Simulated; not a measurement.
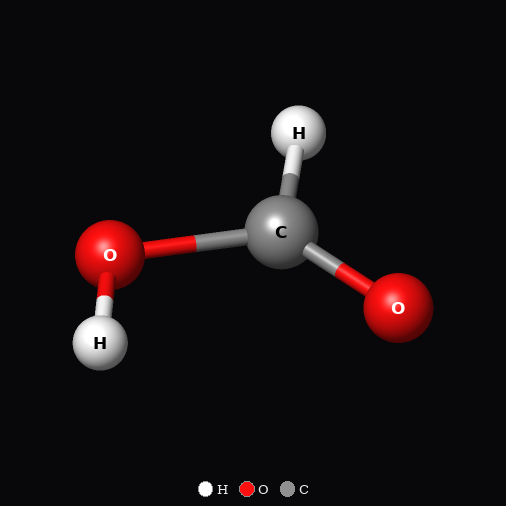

The geometry was computed by an optimisation with PBE0-D4/def2-TZVP. Properties computed with RKS PBE0-D4/def2-TZVP.

Computed properties:

The species is CH₂O₂.
- dipole moment: 1.55 D
- harmonic zero-point energy: 89.4 kJ/mol

The PBE0-D4/def2-TZVP vibrational analysis behind this (5 atoms in its input) needed 12 s (wall time) on 2 threads (processor not recorded). The program was a development build.
